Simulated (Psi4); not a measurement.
# CO2: single-point calculation

- system: CO2, SMILES O=C=O
- method: LC-VV10/DZP, RKS, DKH3 (Psi4 1.11)

The geometry comes from this level: GFN2-xTB.

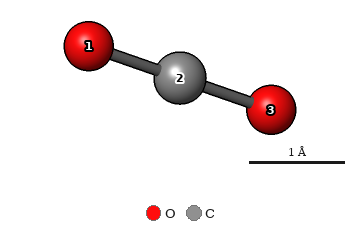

*The input geometry (ball-and-stick view, seen at a tilt; atoms are numbered from 1 in the order of the input).*

### Input file (input.in)
```
memory 1.6 GB

molecule {
  0 1
  O      0.367370    -1.079490     0.087210
  C      0.000170     0.000090     0.000100
  O     -0.367540     1.079400    -0.087300
  symmetry c1
}

set basis DZP
set scf_type mem_df
set relativistic dkh
set dkh_order 3

energy_value, wavefunction = energy("lc-vv10", return_wfn=True)
```

Hardware: 1 thread of Intel Xeon @ 2.90GHz (Ice Lake), 16 GiB of memory available, shared host.

Run as:
```bash
psi4 input.in input.out -n 1
```

### The program's output
```
Psi4 1.11 release

Relativistic analytic gradients are not implemented yet, re-routing to finite differences.

   => Loading Basis Set <=

    Name: DZP
    Role: ORBITAL
    Keyword: BASIS

         ---------------------------------------------------------
                                   SCF
                              RKS Reference
                        1 Threads,   1525 MiB Core
         ---------------------------------------------------------

  ==> Geometry <==

    Molecular point group: c1
    Full point group: Cs

    Geometry (in Angstrom), charge = 0, multiplicity = 1:

       Center              X                  Y                   Z               Mass
    ------------   -----------------  -----------------  -----------------  -----------------
         O            0.366328093586    -1.083357437011     0.000000000000    15.994914619570
         C            0.000213159160     0.000098525772     0.000000000000    12.000000000000
         O           -0.366488013784     1.083283519188    -0.000000000000    15.994914619570

  Running in c1 symmetry.

  Rotational constants: A = 18738734.72557  B =      0.40293  C =      0.40293 [cm^-1]
  Rotational constants: A = 561773134318.80249  B =  12079.56474  C =  12079.56448 [MHz]
  Nuclear repulsion =   59.228958234147981

  Charge       = 0
  Multiplicity = 1
  Electrons    = 22
  Nalpha       = 11
  Nbeta        = 11

  ==> Algorithm <==

  SCF Algorithm Type is MEM_DF.
  DIIS enabled.
  MOM disabled.
  Fractional occupation disabled.
  Guess Type is SAD.
  Energy threshold   = 1.00e-06
  Density threshold  = 1.00e-06
  Integral threshold = 1.00e-12

  ==> Primary Basis <==

  Basis Set: DZP
    Blend: DZP
    Number of shells: 21
    Number of basis functions: 48
    Number of Cartesian functions: 48
    Spherical Harmonics?: false
    Max angular momentum: 2

  ==> DFT Potential <==

   => LibXC <=

    Version 7.1.2

   => Composite Functional: LC-VV10 <=

    LC-VV10 GGA Exchange-Correlation Functional

    Deriv               =              1
    GGA                 =           TRUE
    Meta                =          FALSE

    Exchange Hybrid     =          FALSE
    MP2 Hybrid          =          FALSE

   => Exchange Functionals <=

    1.0000   HJS screened exchange PBE version [omega = 0.4500]

   => Exact (HF) Exchange <=

    1.0000            HF,LR [omega = 0.4500]

   => Correlation Functionals <=

    1.0000   Perdew, Burke & Ernzerhof

   => LibXC Density Thresholds  <==

    XC_HYB_GGA_XC_LC_VV10:  1.00E-15

   => VV10 Non-Local Parameters <=

    VV10 B              =     6.3000E+00
    VV10 C              =     8.9000E-03

   => Molecular Quadrature <=

    Radial Scheme          =       TREUTLER
    Pruning Scheme         =           NONE
    Nuclear Scheme         =       TREUTLER

    Blocking Scheme        =         OCTREE
    BS radius alpha        =              1
    Pruning alpha          =              1
    Radial Points          =             75
    Spherical Points       =            302
    Total Points           =          64916
    Total Blocks           =            546
    Max Points             =            256
    Max Functions          =             47
    Weights Tolerance      =       1.00E-15

   => Loading Basis Set <=

    Name: (DZP AUX)
    Role: JKFIT
    Keyword: DF_BASIS_SCF

   => Loading Basis Set <=

    Name: (DZP AUX)
    Role: DECON
    Keyword: BASIS_RELATIVISTIC

  ==> Integral Setup <==

  DFHelper Memory: AOs need 0.015 GiB; user supplied 1.035 GiB.
  SCF_SUBTYPE=INCORE selected. In-core MEM_DF algorithm will be used.
  Using in-core AOs.

  ==> MemDFJK: Density-Fitted J/K Matrices <==

    J tasked:                   Yes
    K tasked:                    No
    wK tasked:                  Yes
    Omega:                4.500E-01
    Memory [MiB]:              1060
    Algorithm:                 Core
    Schwarz Cutoff:           1E-12
    Mask sparsity (%):       0.3472
    Fitting Condition:        1E-10

   => Auxiliary Basis Set <=

  Basis Set: (DZP AUX)
    Blend: DEF2-UNIVERSAL-JKFIT
    Number of shells: 75
    Number of basis functions: 275
    Number of Cartesian functions: 275
    Spherical Harmonics?: false
    Max angular momentum: 4

  Cached 100.0% of DFT collocation blocks in 0.082 [GiB].

    Computing 3-order Douglas-Kroll-Hess integrals.
    Adding Douglas-Kroll-Hess corrections to the potential integrals.
  Minimum eigenvalue in the overlap matrix is 7.8824453301E-03.
  Reciprocal condition number of the overlap matrix is 1.3013868507E-03.
    Using symmetric orthogonalization.

  ==> Pre-Iterations <==

  SCF Guess: Superposition of Atomic Densities via on-the-fly atomic UHF (no occupation information).

   -------------------------
    Irrep   Nso     Nmo
   -------------------------
     A         48      48
   -------------------------
    Total      48      48
   -------------------------

  ==> Iterations <==

                           Total Energy        Delta E     RMS |[F,P]|

   @DF-RKS iter SAD:  -187.89170636301500   -1.87892e+02   0.00000e+00
   @DF-RKS iter   1:  -188.40542781695402   -5.13721e-01   1.16012e-02 DIIS/ADIIS
   @DF-RKS iter   2:  -188.39394539138172    1.14824e-02   1.25551e-02 DIIS/ADIIS
   @DF-RKS iter   3:  -188.51192414262701   -1.17979e-01   2.69185e-04 DIIS/ADIIS
   @DF-RKS iter   4:  -188.51199404362151   -6.99010e-05   6.99569e-05 DIIS
   @DF-RKS iter   5:  -188.51199937604247   -5.33242e-06   1.06450e-05 DIIS
   @DF-RKS iter   6:  -188.51199951989486   -1.43852e-07   1.92452e-06 DIIS
   @DF-RKS iter   7:  -188.51199952358576   -3.69090e-09   1.46451e-06 DIIS
   @DF-RKS iter   8:  -188.51199952533651   -1.75075e-09   2.74514e-07 DIIS
  Energy and wave function converged.

  ==> Post-Iterations <==

   Electrons on quadrature grid:
      Ntotal   =   22.0000013604 ; deviation = 1.360e-06

    Orbital Energies [Eh]
    ---------------------

    Doubly Occupied:

       1A    -19.094166     2A    -19.094129     3A    -10.352993
       4A     -1.335230     5A     -1.284630     6A     -0.703056
       7A     -0.675948     8A     -0.675948     9A     -0.659596
      10A     -0.500401    11A     -0.500401

    Virtual:

      12A      0.154937    13A      0.154937    14A      0.190021
      15A      0.342405    16A      0.356573    17A      0.356573
      18A      0.623026    19A      0.670492    20A      0.722286
      21A      0.777309    22A      0.777309    23A      0.951077
      24A      0.951077    25A      1.173899    26A      1.305972
      27A      1.333146    28A      1.459323    29A      1.459323
      30A      1.559246    31A      1.559246    32A      1.953841
      33A      1.953842    34A      2.217478    35A      2.217479
      36A      2.357381    37A      2.357382    38A      2.545442
      39A      2.913215    40A      3.105240    41A      3.131550
      42A      3.131550    43A      4.068537    44A      4.213098
      45A      4.229678    46A     26.066596    47A     43.221210
      48A     43.281513

    Final Occupation by Irrep:
              A
    DOCC [    11 ]
    NA   [    11 ]
    NB   [    11 ]

  @DF-RKS Final Energy:  -188.51199952533651

   => Energetics <=

    Nuclear Repulsion Energy =             59.2289582341479814
    One-Electron Energy =                -374.5633576661264783
    Two-Electron Energy =                 144.2313794596756225
    DFT Exchange-Correlation Energy =     -17.4945976741685527
    Empirical Dispersion Energy =           0.0000000000000000
    VV10 Nonlocal Energy =                  0.0856181211349277
    Total Energy =                       -188.5119995253365062

Computation Completed

Properties will be evaluated at   0.000000,   0.000000,   0.000000 [a0]

Properties computed using the SCF density matrix

 Multipole Moments:

 ------------------------------------------------------------------------------------
     Multipole            Electronic (a.u.)      Nuclear  (a.u.)        Total (a.u.)
 ------------------------------------------------------------------------------------

 L = 1.  Multiply by 2.5417464519 to convert [e a0] to [Debye]
 Dipole X            :          0.0002925           -0.0000008            0.0002918
 Dipole Y            :          0.0002880           -0.0000004            0.0002877
 Dipole Z            :         -0.0000000           -0.0000000           -0.0000000
 Magnitude           :                                                    0.0004097

 ------------------------------------------------------------------------------------

	total time  =         13 seconds =       0.22 minutes

    Psi4 run time: 0:00:13.06
```

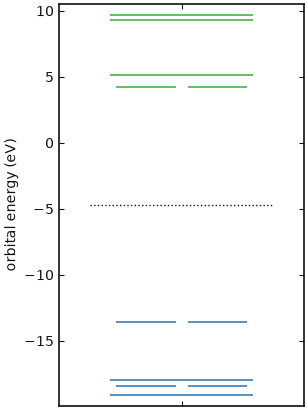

*Orbital energies near the frontier; the dotted line parts filled from empty levels, and levels within 0.02 eV of each other stand side by side.*

Highest filled −13.62 eV, lowest empty 4.22 eV, 17.84 eV apart.

### Results in brief

| quantity | value |
| --- | --- |
| outcome | converged |
| total energy | −188.512000 hartree |
| basis functions | 48 |
| HOMO | −13.62 eV |
| LUMO | 4.22 eV |
| dipole moment | 0.00 D |
| wall time | 15 s |
| peak memory | 0.3 GiB |
